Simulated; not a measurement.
**Molecular dynamics of GaHClF (part 1 of 3)**

The run: molecular dynamics of GaHClF. Method and program: UKS B3LYP-D4/def2-SVP.

It belongs to a series of runs on one base structure; here: dynamics from the highest image of the converged band. Figures and captions count atoms from 1; the log counts them from 0 in places.

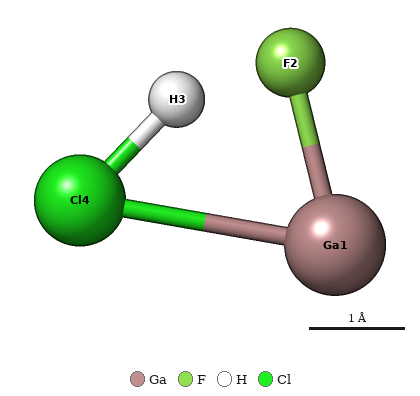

*The structure as given in the input (ball-and-stick view, seen on its broad side; atoms are numbered from 1 in the order of the input). Sticks mark near contacts.*

## Input
```yaml
crystal:
  periodic: [false, false, false]
  atoms:
    - { symbol: Ga, position_ang: [-0.931646, -1.194505, -0.363655] }
    - { symbol: F, position_ang: [0.087052, 0.312873, -1.14877] }
    - { symbol: H, position_ang: [0.432588, 0.577961, 0.032645] }
    - { symbol: Cl, position_ang: [0.411908, 0.30367, 1.47988] }
magnetization:
  spin_polarized: true
basis:
  gaussian: { orbitals: def2-SVP }
hamiltonian:
  xc: b3lyp
  dispersion: d4
md:
  timestep: 0.5
  n_steps: 200
  ensemble: nve
  temperature: 100.0
  initial_velocities: maxwell_boltzmann
  seed: 10789
```

Run on 2 threads of Intel Xeon @ 2.50GHz (Skylake/Cascade Lake), 16 GiB of memory available, shared host.

Command:
```bash
dft run input.yaml --threads 2 --pin off --max-ram 3072MiB --backend cpu --events-out ev --progress --plain --runs-dir out
```

## Log
```
Engine: dft, x86_64-unknown-linux-gnu
Functional definition: B3LYP
  parameter a0 = 0.2
  parameter ax = 0.72
  parameter ac = 0.81
  exchange = (1 - a0 - ax)*slater_x + ax*b88_x + a0*exact_x
  correlation = (1 - ac)*vwn_rpa_c + ac*lyp_c
702 factors; integrals over basis functions are off by at most 3.4e-4 eV
mean field evaluation 1: about -67622.4371 eV, gradient 2.5e1 eV
mean field evaluation 2: about -67615.6894 eV, gradient 5.3e1 eV
mean field evaluation 4: about -67624.4945 eV, gradient 1.7e0 eV
mean field evaluation 8: about -67624.5087 eV, gradient 8.6e-2 eV
mean field evaluation 16: about -67624.5087 eV, gradient 1.9e-5 eV
mean field -67624.50872874 eV, -2485.1548582429 hartree, gradient 1.9e-5 eV, S^2 0.000000; 0 other end points of the search recorded, 0 dependent functions left out
the calculation of the forces begins
reference -67624.50892064 eV, -2485.1548652950 hartree; 29, 29 occupied and 40, 40 virtual orbitals, 702 factors
md step     0: t =     0.00 fs  T =   100.0 K  F+E_penalty+E_count = -67624.64374178 eV  E_kin = 0.025852 eV  conserved = -67624.61788978 eV  (29 SCF iters)
these checks for a lower state are left out or cut short: starts, cluster_reference, orbital_swaps, neighbouring_geometries, increment
702 factors; integrals over basis functions are off by at most 3.4e-4 eV
mean field -67624.50854306 eV, -2485.1548514193 hartree, gradient 2.6e-5 eV, S^2 0.000000; 0 other end points of the search recorded, 0 dependent functions left out
the calculation of the forces begins
reference -67624.50873496 eV, -2485.1548584715 hartree; 29, 29 occupied and 40, 40 virtual orbitals, 702 factors
md step     1: t =     0.50 fs  T =    99.3 K  F+E_penalty+E_count = -67624.64356322 eV  E_kin = 0.025673 eV  conserved = -67624.61788983 eV  (25 SCF iters)
[... from here on the SCF iterations and repeated set-up lines of each step are left out, up to the last step ...]
md step     2: t =     1.00 fs  T =    97.3 K  F+E_penalty+E_count = -67624.64304506 eV  E_kin = 0.025156 eV  conserved = -67624.61788919 eV  (25 SCF iters)
md step     3: t =     1.50 fs  T =    94.0 K  F+E_penalty+E_count = -67624.64219904 eV  E_kin = 0.024311 eV  conserved = -67624.61788792 eV  (26 SCF iters)
md step     4: t =     2.00 fs  T =    89.6 K  F+E_penalty+E_count = -67624.64104755 eV  E_kin = 0.023162 eV  conserved = -67624.61788595 eV  (26 SCF iters)
md step     5: t =     2.50 fs  T =    84.1 K  F+E_penalty+E_count = -67624.63962350 eV  E_kin = 0.021740 eV  conserved = -67624.61788338 eV  (26 SCF iters)
md step     6: t =     3.00 fs  T =    77.7 K  F+E_penalty+E_count = -67624.63796922 eV  E_kin = 0.020089 eV  conserved = -67624.61788028 eV  (25 SCF iters)
md step     7: t =     3.50 fs  T =    70.6 K  F+E_penalty+E_count = -67624.63613520 eV  E_kin = 0.018258 eV  conserved = -67624.61787677 eV  (26 SCF iters)
md step     8: t =     4.00 fs  T =    63.1 K  F+E_penalty+E_count = -67624.63417842 eV  E_kin = 0.016305 eV  conserved = -67624.61787297 eV  (26 SCF iters)
md step     9: t =     4.50 fs  T =    55.3 K  F+E_penalty+E_count = -67624.63216033 eV  E_kin = 0.014291 eV  conserved = -67624.61786901 eV  (25 SCF iters)
md step    10: t =     5.00 fs  T =    47.5 K  F+E_penalty+E_count = -67624.63014453 eV  E_kin = 0.012279 eV  conserved = -67624.61786506 eV  (26 SCF iters)
md step    11: t =     5.50 fs  T =    40.0 K  F+E_penalty+E_count = -67624.62819449 eV  E_kin = 0.010333 eV  conserved = -67624.61786127 eV  (25 SCF iters)
md step    12: t =     6.00 fs  T =    32.9 K  F+E_penalty+E_count = -67624.62637103 eV  E_kin = 0.008513 eV  conserved = -67624.61785778 eV  (25 SCF iters)
md step    13: t =     6.50 fs  T =    26.6 K  F+E_penalty+E_count = -67624.62473009 eV  E_kin = 0.006875 eV  conserved = -67624.61785472 eV  (24 SCF iters)
md step    14: t =     7.00 fs  T =    21.2 K  F+E_penalty+E_count = -67624.62332059 eV  E_kin = 0.005468 eV  conserved = -67624.61785225 eV  (23 SCF iters)
md step    15: t =     7.50 fs  T =    16.8 K  F+E_penalty+E_count = -67624.62218267 eV  E_kin = 0.004332 eV  conserved = -67624.61785043 eV  (23 SCF iters)
md step    16: t =     8.00 fs  T =    13.5 K  F+E_penalty+E_count = -67624.62134624 eV  E_kin = 0.003497 eV  conserved = -67624.61784928 eV  (22 SCF iters)
md step    17: t =     8.50 fs  T =    11.5 K  F+E_penalty+E_count = -67624.62083006 eV  E_kin = 0.002981 eV  conserved = -67624.61784884 eV  (23 SCF iters)
md step    18: t =     9.00 fs  T =    10.8 K  F+E_penalty+E_count = -67624.62064136 eV  E_kin = 0.002792 eV  conserved = -67624.61784912 eV  (23 SCF iters)
md step    19: t =     9.50 fs  T =    11.3 K  F+E_penalty+E_count = -67624.62077585 eV  E_kin = 0.002926 eV  conserved = -67624.61785008 eV  (23 SCF iters)
md step    20: t =    10.00 fs  T =    13.0 K  F+E_penalty+E_count = -67624.62121835 eV  E_kin = 0.003367 eV  conserved = -67624.61785167 eV  (23 SCF iters)
md step    21: t =    10.50 fs  T =    15.8 K  F+E_penalty+E_count = -67624.62194385 eV  E_kin = 0.004090 eV  conserved = -67624.61785380 eV  (23 SCF iters)
md step    22: t =    11.00 fs  T =    19.6 K  F+E_penalty+E_count = -67624.62291890 eV  E_kin = 0.005063 eV  conserved = -67624.61785637 eV  (23 SCF iters)
md step    23: t =    11.50 fs  T =    24.2 K  F+E_penalty+E_count = -67624.62410341 eV  E_kin = 0.006244 eV  conserved = -67624.61785922 eV  (29 SCF iters)
md step    24: t =    12.00 fs  T =    29.4 K  F+E_penalty+E_count = -67624.62545259 eV  E_kin = 0.007590 eV  conserved = -67624.61786219 eV  (26 SCF iters)
md step    25: t =    12.50 fs  T =    35.0 K  F+E_penalty+E_count = -67624.62691902 eV  E_kin = 0.009054 eV  conserved = -67624.61786519 eV  (25 SCF iters)
md step    26: t =    13.00 fs  T =    41.0 K  F+E_penalty+E_count = -67624.62845465 eV  E_kin = 0.010587 eV  conserved = -67624.61786810 eV  (25 SCF iters)
md step    27: t =    13.50 fs  T =    47.0 K  F+E_penalty+E_count = -67624.63001276 eV  E_kin = 0.012142 eV  conserved = -67624.61787082 eV  (26 SCF iters)
md step    28: t =    14.00 fs  T =    52.9 K  F+E_penalty+E_count = -67624.63154964 eV  E_kin = 0.013676 eV  conserved = -67624.61787325 eV  (26 SCF iters)
md step    29: t =    14.50 fs  T =    58.6 K  F+E_penalty+E_count = -67624.63302591 eV  E_kin = 0.015151 eV  conserved = -67624.61787533 eV  (26 SCF iters)
md step    30: t =    15.00 fs  T =    63.9 K  F+E_penalty+E_count = -67624.63440765 eV  E_kin = 0.016531 eV  conserved = -67624.61787713 eV  (26 SCF iters)
md step    31: t =    15.50 fs  T =    68.8 K  F+E_penalty+E_count = -67624.63566646 eV  E_kin = 0.017788 eV  conserved = -67624.61787845 eV  (25 SCF iters)
md step    32: t =    16.00 fs  T =    73.1 K  F+E_penalty+E_count = -67624.63678015 eV  E_kin = 0.018901 eV  conserved = -67624.61787941 eV  (25 SCF iters)
md step    33: t =    16.50 fs  T =    76.8 K  F+E_penalty+E_count = -67624.63773201 eV  E_kin = 0.019852 eV  conserved = -67624.61788006 eV  (25 SCF iters)
md step    34: t =    17.00 fs  T =    79.8 K  F+E_penalty+E_count = -67624.63851019 eV  E_kin = 0.020630 eV  conserved = -67624.61788045 eV  (25 SCF iters)
md step    35: t =    17.50 fs  T =    82.1 K  F+E_penalty+E_count = -67624.63910675 eV  E_kin = 0.021226 eV  conserved = -67624.61788068 eV  (25 SCF iters)
md step    36: t =    18.00 fs  T =    83.7 K  F+E_penalty+E_count = -67624.63951653 eV  E_kin = 0.021636 eV  conserved = -67624.61788082 eV  (26 SCF iters)
md step    37: t =    18.50 fs  T =    84.5 K  F+E_penalty+E_count = -67624.63973614 eV  E_kin = 0.021855 eV  conserved = -67624.61788091 eV  (25 SCF iters)
md step    38: t =    19.00 fs  T =    84.6 K  F+E_penalty+E_count = -67624.63976310 eV  E_kin = 0.021882 eV  conserved = -67624.61788100 eV  (25 SCF iters)
md step    39: t =    19.50 fs  T =    84.0 K  F+E_penalty+E_count = -67624.63959539 eV  E_kin = 0.021714 eV  conserved = -67624.61788108 eV  (26 SCF iters)
md step    40: t =    20.00 fs  T =    82.6 K  F+E_penalty+E_count = -67624.63923137 eV  E_kin = 0.021350 eV  conserved = -67624.61788114 eV  (25 SCF iters)
md step    41: t =    20.50 fs  T =    80.4 K  F+E_penalty+E_count = -67624.63867025 eV  E_kin = 0.020789 eV  conserved = -67624.61788110 eV  (25 SCF iters)
md step    42: t =    21.00 fs  T =    77.5 K  F+E_penalty+E_count = -67624.63791304 eV  E_kin = 0.020032 eV  conserved = -67624.61788090 eV  (25 SCF iters)
md step    43: t =    21.50 fs  T =    73.8 K  F+E_penalty+E_count = -67624.63696379 eV  E_kin = 0.019083 eV  conserved = -67624.61788042 eV  (25 SCF iters)
md step    44: t =    22.00 fs  T =    69.4 K  F+E_penalty+E_count = -67624.63583113 eV  E_kin = 0.017952 eV  conserved = -67624.61787957 eV  (25 SCF iters)
md step    45: t =    22.50 fs  T =    64.4 K  F+E_penalty+E_count = -67624.63452967 eV  E_kin = 0.016651 eV  conserved = -67624.61787827 eV  (25 SCF iters)
md step    46: t =    23.00 fs  T =    58.8 K  F+E_penalty+E_count = -67624.63308131 eV  E_kin = 0.015205 eV  conserved = -67624.61787647 eV  (30 SCF iters)
md step    47: t =    23.50 fs  T =    52.8 K  F+E_penalty+E_count = -67624.63151597 eV  E_kin = 0.013642 eV  conserved = -67624.61787414 eV  (26 SCF iters)
md step    48: t =    24.00 fs  T =    46.4 K  F+E_penalty+E_count = -67624.62987176 eV  E_kin = 0.012000 eV  conserved = -67624.61787132 eV  (26 SCF iters)
md step    49: t =    24.50 fs  T =    39.9 K  F+E_penalty+E_count = -67624.62819446 eV  E_kin = 0.010326 eV  conserved = -67624.61786810 eV  (25 SCF iters)
md step    50: t =    25.00 fs  T =    33.5 K  F+E_penalty+E_count = -67624.62653619 eV  E_kin = 0.008672 eV  conserved = -67624.61786459 eV  (25 SCF iters)
md step    51: t =    25.50 fs  T =    27.4 K  F+E_penalty+E_count = -67624.62495343 eV  E_kin = 0.007092 eV  conserved = -67624.61786096 eV  (25 SCF iters)
md step    52: t =    26.00 fs  T =    21.8 K  F+E_penalty+E_count = -67624.62350453 eV  E_kin = 0.005647 eV  conserved = -67624.61785741 eV  (25 SCF iters)
md step    53: t =    26.50 fs  T =    17.0 K  F+E_penalty+E_count = -67624.62224658 eV  E_kin = 0.004392 eV  conserved = -67624.61785409 eV  (23 SCF iters)
md step    54: t =    27.00 fs  T =    13.1 K  F+E_penalty+E_count = -67624.62123262 eV  E_kin = 0.003381 eV  conserved = -67624.61785128 eV  (23 SCF iters)
md step    55: t =    27.50 fs  T =    10.3 K  F+E_penalty+E_count = -67624.62050828 eV  E_kin = 0.002659 eV  conserved = -67624.61784907 eV  (22 SCF iters)
md step    56: t =    28.00 fs  T =     8.7 K  F+E_penalty+E_count = -67624.62010922 eV  E_kin = 0.002262 eV  conserved = -67624.61784766 eV  (23 SCF iters)
md step    57: t =    28.50 fs  T =     8.6 K  F+E_penalty+E_count = -67624.62005873 eV  E_kin = 0.002212 eV  conserved = -67624.61784707 eV  (23 SCF iters)
md step    58: t =    29.00 fs  T =     9.7 K  F+E_penalty+E_count = -67624.62036638 eV  E_kin = 0.002519 eV  conserved = -67624.61784739 eV  (22 SCF iters)
md step    59: t =    29.50 fs  T =    12.3 K  F+E_penalty+E_count = -67624.62102710 eV  E_kin = 0.003178 eV  conserved = -67624.61784861 eV  (23 SCF iters)
md step    60: t =    30.00 fs  T =    16.1 K  F+E_penalty+E_count = -67624.62202141 eV  E_kin = 0.004171 eV  conserved = -67624.61785071 eV  (23 SCF iters)
md step    61: t =    30.50 fs  T =    21.1 K  F+E_penalty+E_count = -67624.62331621 eV  E_kin = 0.005463 eV  conserved = -67624.61785354 eV  (25 SCF iters)
md step    62: t =    31.00 fs  T =    27.1 K  F+E_penalty+E_count = -67624.62486676 eV  E_kin = 0.007010 eV  conserved = -67624.61785693 eV  (25 SCF iters)
md step    63: t =    31.50 fs  T =    33.9 K  F+E_penalty+E_count = -67624.62661901 eV  E_kin = 0.008758 eV  conserved = -67624.61786070 eV  (25 SCF iters)
md step    64: t =    32.00 fs  T =    41.2 K  F+E_penalty+E_count = -67624.62851269 eV  E_kin = 0.010648 eV  conserved = -67624.61786464 eV  (25 SCF iters)
md step    65: t =    32.50 fs  T =    48.8 K  F+E_penalty+E_count = -67624.63048455 eV  E_kin = 0.012616 eV  conserved = -67624.61786851 eV  (25 SCF iters)
md step    66: t =    33.00 fs  T =    56.5 K  F+E_penalty+E_count = -67624.63247190 eV  E_kin = 0.014600 eV  conserved = -67624.61787217 eV  (26 SCF iters)
md step    67: t =    33.50 fs  T =    64.0 K  F+E_penalty+E_count = -67624.63441561 eV  E_kin = 0.016540 eV  conserved = -67624.61787541 eV  (26 SCF iters)
md step    68: t =    34.00 fs  T =    71.1 K  F+E_penalty+E_count = -67624.63626328 eV  E_kin = 0.018385 eV  conserved = -67624.61787835 eV  (26 SCF iters)
md step    69: t =    34.50 fs  T =    77.7 K  F+E_penalty+E_count = -67624.63797034 eV  E_kin = 0.020090 eV  conserved = -67624.61788039 eV  (26 SCF iters)
md step    70: t =    35.00 fs  T =    83.6 K  F+E_penalty+E_count = -67624.63950287 eV  E_kin = 0.021621 eV  conserved = -67624.61788177 eV  (26 SCF iters)
md step    71: t =    35.50 fs  T =    88.8 K  F+E_penalty+E_count = -67624.64083711 eV  E_kin = 0.022955 eV  conserved = -67624.61788252 eV  (30 SCF iters)
md step    72: t =    36.00 fs  T =    93.1 K  F+E_penalty+E_count = -67624.64195927 eV  E_kin = 0.024077 eV  conserved = -67624.61788271 eV  (25 SCF iters)
md step    73: t =    36.50 fs  T =    96.6 K  F+E_penalty+E_count = -67624.64286431 eV  E_kin = 0.024982 eV  conserved = -67624.61788247 eV  (25 SCF iters)
md step    74: t =    37.00 fs  T =    99.3 K  F+E_penalty+E_count = -67624.64355419 eV  E_kin = 0.025672 eV  conserved = -67624.61788193 eV  (25 SCF iters)
md step    75: t =    37.50 fs  T =   101.2 K  F+E_penalty+E_count = -67624.64403575 eV  E_kin = 0.026155 eV  conserved = -67624.61788124 eV  (25 SCF iters)
md step    76: t =    38.00 fs  T =   102.3 K  F+E_penalty+E_count = -67624.64431861 eV  E_kin = 0.026438 eV  conserved = -67624.61788052 eV  (25 SCF iters)
md step    77: t =    38.50 fs  T =   102.6 K  F+E_penalty+E_count = -67624.64441328 eV  E_kin = 0.026533 eV  conserved = -67624.61787985 eV  (26 SCF iters)
md step    78: t =    39.00 fs  T =   102.3 K  F+E_penalty+E_count = -67624.64432990 eV  E_kin = 0.026451 eV  conserved = -67624.61787928 eV  (25 SCF iters)
md step    79: t =    39.50 fs  T =   101.3 K  F+E_penalty+E_count = -67624.64407751 eV  E_kin = 0.026199 eV  conserved = -67624.61787879 eV  (25 SCF iters)
md step    80: t =    40.00 fs  T =    99.7 K  F+E_penalty+E_count = -67624.64366416 eV  E_kin = 0.025786 eV  conserved = -67624.61787834 eV  (25 SCF iters)
md step    81: t =    40.50 fs  T =    97.6 K  F+E_penalty+E_count = -67624.64309768 eV  E_kin = 0.025220 eV  conserved = -67624.61787785 eV  (25 SCF iters)
md step    82: t =    41.00 fs  T =    94.8 K  F+E_penalty+E_count = -67624.64238689 eV  E_kin = 0.024510 eV  conserved = -67624.61787720 eV  (25 SCF iters)
md step    83: t =    41.50 fs  T =    91.5 K  F+E_penalty+E_count = -67624.64154319 eV  E_kin = 0.023667 eV  conserved = -67624.61787630 eV  (25 SCF iters)
md step    84: t =    42.00 fs  T =    87.8 K  F+E_penalty+E_count = -67624.64058212 eV  E_kin = 0.022707 eV  conserved = -67624.61787506 eV  (26 SCF iters)
md step    85: t =    42.50 fs  T =    83.8 K  F+E_penalty+E_count = -67624.63952470 eV  E_kin = 0.021651 eV  conserved = -67624.61787341 eV  (26 SCF iters)
md step    86: t =    43.00 fs  T =    79.4 K  F+E_penalty+E_count = -67624.63839840 eV  E_kin = 0.020527 eV  conserved = -67624.61787132 eV  (26 SCF iters)
md step    87: t =    43.50 fs  T =    74.9 K  F+E_penalty+E_count = -67624.63723741 eV  E_kin = 0.019369 eV  conserved = -67624.61786882 eV  (26 SCF iters)
md step    88: t =    44.00 fs  T =    70.5 K  F+E_penalty+E_count = -67624.63608244 eV  E_kin = 0.018216 eV  conserved = -67624.61786596 eV  (25 SCF iters)
md step    89: t =    44.50 fs  T =    66.2 K  F+E_penalty+E_count = -67624.63497968 eV  E_kin = 0.017117 eV  conserved = -67624.61786284 eV  (26 SCF iters)
```

Cost: the B3LYP-D4/def2-SVP dynamics run behind this (4 atoms in its input) took 7.3 min of wall time on 2 threads of Intel Xeon Platinum 8259CL (Skylake/Cascade Lake). The machine was shared, so the time is rough. The program was a development build.
